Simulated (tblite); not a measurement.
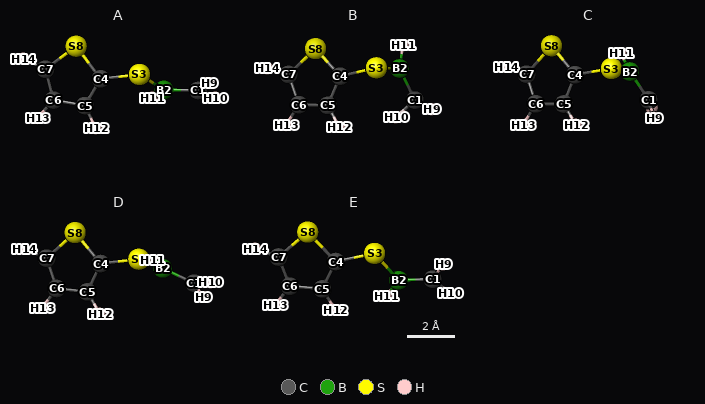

5 geometries from one relaxation of C5H6BS2 (multiplicity 2), in shuffled order. Style: ball-and-stick. Shown face on.

Level of theory: GFN2-xTB geometry optimisation, gas phase in tblite. 

Q: Order the frames from highest to lowest energy.

A: B, C, D, A, E. They are steps 0, 35, 67, 92, 163, at +160.0 kJ/mol, +47.7 kJ/mol, +21.4 kJ/mol, +5.46 kJ/mol relative to the last. The largest move after the best rigid fit is that of H11, 2.84 Å. By element the largest moves are H 2.84 Å, B 1.07 Å, C 1.04 Å, S 0.78 Å. Some distances before and after: C1–B2 1.582 → 1.474 Å, B2–S3 1.886 → 1.820 Å, S3–C4 1.805 → 1.744 Å, C4–S8 1.681 → 1.741 Å. Bond angles that change, for instance: B2–C1–H10 108.5° → 123.5°, B2–S3–C4 92.1° → 105.8°, B2–C1–H9 110.0° → 123.5°. Groups turn about B2–S3 by about 85°, S3–C4 by about 65°. Over 163 geometry steps the energy falls by 160.0 kJ/mol. Cost: 5.1 s on 1 thread of Intel(R) Xeon(R) Processor @ 2.50GHz (shared host).
